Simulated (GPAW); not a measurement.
# Si3N4: what the fields show

Input

```
from ase.dft.bandgap import bandgap
from ase.io import read, write
from ase.units import Bohr, GPa
from gpaw import GPAW, PW
from gpaw.elf import elf_from_dft_calculation

atoms = read('Si3N4.cif')

calc = GPAW(mode=PW(680),
            xc='MGGA_X_R2SCAN+MGGA_C_R2SCAN',
            kpts={'size': (4, 4, 4), 'gamma': True},
            occupations={'name': 'fermi-dirac', 'width': 0.01},
            nbands=31,
            convergence={'density': 1e-05, 'energy': 1e-05},
            random=True,
            maxiter=150,
            txt='gpaw.txt')
atoms.calc = calc
energy = atoms.get_potential_energy()
forces = atoms.get_forces()
stress = atoms.get_stress()
calc.write('gs.gpw')
write('result.traj', atoms)
print(f'Energy: {energy:.6f} eV')
print('Forces (eV/A):')
print(forces.round(4))
print('Stress (GPa):', (stress / GPa).round(3))
print('Fermi level:', round(calc.get_fermi_level(), 4), 'eV')
print(f'Gap: {bandgap(calc)[0]:.4f} eV, direct: {bandgap(calc, direct=True)[0]:.4f} eV')

# fields on the real-space grid
write('density.cube', atoms, data=calc.get_pseudo_density() * Bohr**3)
write('potential.cube', atoms, data=calc.get_electrostatic_potential())
write('elf.cube', atoms, data=elf_from_dft_calculation(calc).data)
```

Command:

```sh
OMP_NUM_THREADS=1 python run.py
```

Below, planes, directions and counts refer to the conventional cell (a = 4.13 Å, b = 4.13 Å, c = 4.13 Å, α = 90.00°, β = 90.00°, γ = 90.00°).

Space group P-43m; a generated structure, not necessarily the stable one; computed pressure about −7 GPa in this cell.

Level of theory: Kohn-Sham DFT of a periodic cell, r2SCAN, GPAW PAW data sets (gpaw-data 1.2.1) (GPAW 26.7.0).

The density is the valence pseudo-density of a PAW calculation; it isn't the true density close to the nuclei.

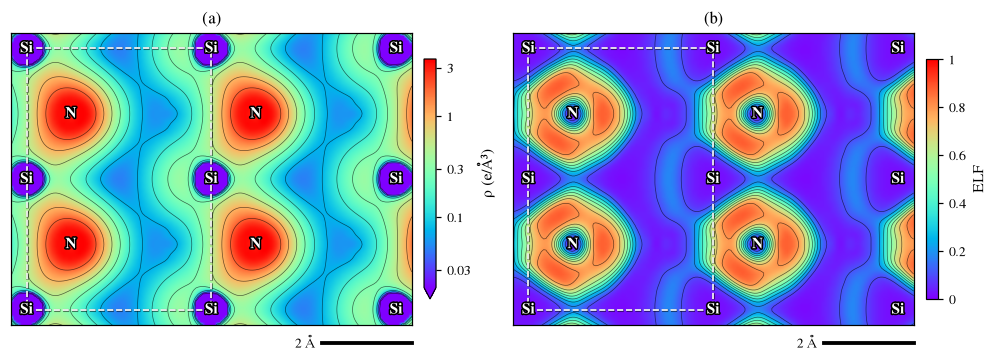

Figure 1. (a) valence pseudo-density; (b) electron localisation function on the (11̄0) plane of the conventional cell.

> What does the map show?

The section cuts through Si and N sites. Si–N (1.77 Å): ρ at the midpoint is about 1.1 e/Å³; the ELF peaks at about 0.90 between the atoms, as expected for a polar covalent bond. Between the atoms the lowest density in this plane is 0.05 e/Å³.

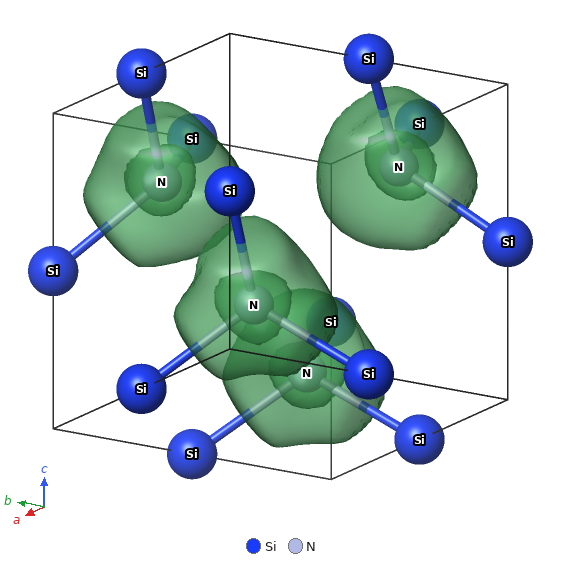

Figure 2. Isosurface of the ELF at 0.7 (green), seen at an oblique angle. Core shells and regions of very low density are left out. Sticks mark near contacts.

> Identify the bonds, lone pairs and shells in this picture.

The surface consists of four regions on N in which the atom's valence shell and bonds are merged, counted in one cell of 7 atoms. Regions shared between cells count once.

> Does the calculation give a band gap?

It is gapped, with a Kohn–Sham gap of 3.3 eV on the k-point mesh, an upper bound to the gap of this method.

Time and hardware: the GPAW run behind this (7 atoms in its input) took 64 s on one thread of Intel Xeon Platinum 8375C (Ice Lake). The host was shared, so the time is rough.
